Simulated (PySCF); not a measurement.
Single-point calculation of SOF2

SOF2, multiplicity 3, computed with RPA (PBE)/aug-cc-pVDZ, UKS (PySCF 2.14.0).

The geometry is that of the parent species in another charge or spin state. The geometry comes from this level: PBE0-D4/def2-TZVP.

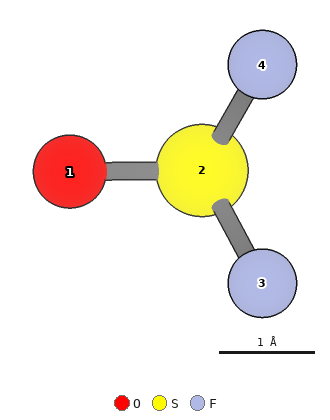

**Figure 1.** The structure as given in the input (ball-and-stick view, seen at a tilt; atoms are numbered from 1 in the order of the input). Bond lengths as drawn: F–S 1.59 Å and O–S 1.42 Å.

The input (job.py)
```python
from pyscf import gto, dft
from pyscf.gw.urpa import URPA

mol = gto.M(
    atom='''
O    0.932400   0.066600  -1.017800
S   -0.151300  -0.426200  -0.245700
F   -1.124400   0.804200   0.000400
F    0.343300  -0.444600   1.263100
''',
    verbose=3,
    max_memory=1860,
    charge=0,
    basis='aug-cc-pvdz',
    spin=2,
)

mf = dft.UKS(mol)
mf.xc = 'pbe'
mf.conv_tol = 1e-10
mf.grids.level = 5
mf.kernel()
if not mf.converged:
    mf = mf.newton().run(mf.mo_coeff, mf.mo_occ)

rpa = URPA(mf, frozen=8)
rpa.kernel()
e_exx = mf.to_hf().energy_tot(mf.make_rdm1())
energy = e_exx + rpa.e_corr
print(f'total energy: {energy:.8f} hartree')
```

Run as:
```bash
OMP_NUM_THREADS=1 python job.py
```

The program's output
```
WARN: HOMO -0.0732628718164943 >= LUMO -0.325783046792224

WARN: HOMO -0.0971506894834846 >= LUMO -0.221916033425066

WARN: HOMO -0.112783947482687 >= LUMO -0.29421411644072

WARN: HOMO -0.106488593540949 >= LUMO -0.287058131414929

WARN: HOMO -0.108224522650755 >= LUMO -0.288514958485315

WARN: HOMO -0.107902603598066 >= LUMO -0.288847178896504

WARN: HOMO -0.107037305661082 >= LUMO -0.287757390866125

WARN: HOMO -0.107556394283588 >= LUMO -0.288199067318357

WARN: HOMO -0.107415860041304 >= LUMO -0.288015296605693

WARN: HOMO -0.107431815590171 >= LUMO -0.288030629679725

WARN: HOMO -0.10743472554136 >= LUMO -0.288033658480154

WARN: HOMO -0.107430609212739 >= LUMO -0.288031055405286

WARN: HOMO -0.107431284299473 >= LUMO -0.288031704581099

WARN: HOMO -0.10743113289975 >= LUMO -0.288031594736838

converged SCF energy = -672.481275176223  <S^2> = 2.0032736  2S+1 = 3.0021816
E(URPA) = -672.117572758869  E_corr = -1.11484205933802  E_hf = -671.002730699531
total energy: -672.09520105 hartree
```

Results in brief

| quantity | value |
| --- | --- |
| outcome | converged |
| total energy | −672.095201 hartree |
| SCF energy | −672.481275 hartree |
| correlation energy | −1.114842 hartree |
| basis functions | 96 |
| ⟨S²⟩ | 2.003 |
| hardware | 1 thread of Arm Neoverse V1, 24 GiB of memory available, shared host |
| wall time | 31 s |
| peak memory | 0.49 GiB |
